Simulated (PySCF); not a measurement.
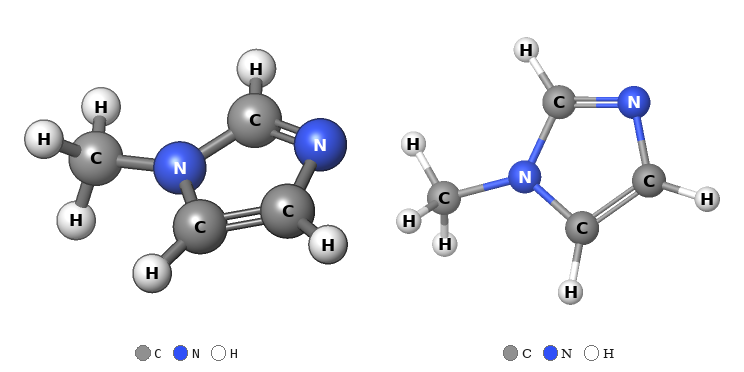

Both panels show the same species.

The computed structure is the end point of a PBE0-D3(BJ)/def2-SVP optimisation. No frequency run is at hand to confirm it as a minimum.

**What is the molecular formula?**

C₄H₆N₂, 12 atoms: 4 carbon, 6 hydrogen and 2 nitrogen.

**Describe its rings.**

Independent rings (smallest set): 1 of 5 members, 1 of them aromatic.

**Count the bonded pairs by element.**

6 C–H, 5 C–N, 1 C–C.

**Give a SMILES string for it.**

Cn1ccnc1

The PBE0-D3(BJ)/def2-SVP geometry optimisation behind this (12 atoms in its input) took 74 s of wall time on one thread (processor not recorded).
